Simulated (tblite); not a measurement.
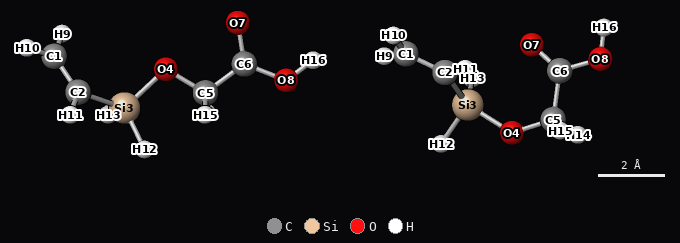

Two geometries of C₄H₈O₃Si, drawn at one scale. One is the start of a relaxation, the other its converged end. The picture is a ball-and-stick view, seen at a tilt.

The calculation used tblite, GFN2-xTB geometry optimisation, gas phase. 

Which one is relaxed?

Answer. The right one is the relaxed one. The largest move after the best rigid fit is that of H11, 2.19 Å. Largest moves by element: H 2.19 Å, O 1.95 Å, C 1.02 Å, Si 0.44 Å. Near-neighbour distances that change, for instance: Si3–O7 4.337 → 2.714 Å, Si3–O4 1.732 → 1.639 Å, C6–O7 1.279 → 1.200 Å, O8–H16 1.026 → 0.972 Å. Among the angles between lasting bonds that change: Si3–O4–C5 106.4° → 131.9°, C6–O8–H16 121.9° → 110.6°, O4–Si3–H12 105.3° → 94.5°. Among other motions, groups turn about O4–C5 by about 175°, Si3–O4 by about 160°, C2–Si3 by about 125°. Over 152 geometry steps the energy falls by 1.336 eV.

The GFN2-xTB geometry optimisation behind this (16 atoms in its input) needed 1.2 s (wall time) on one thread of Arm Neoverse V1, with a peak memory of 0.18 GiB. The host was shared with other jobs, which can slow a run.
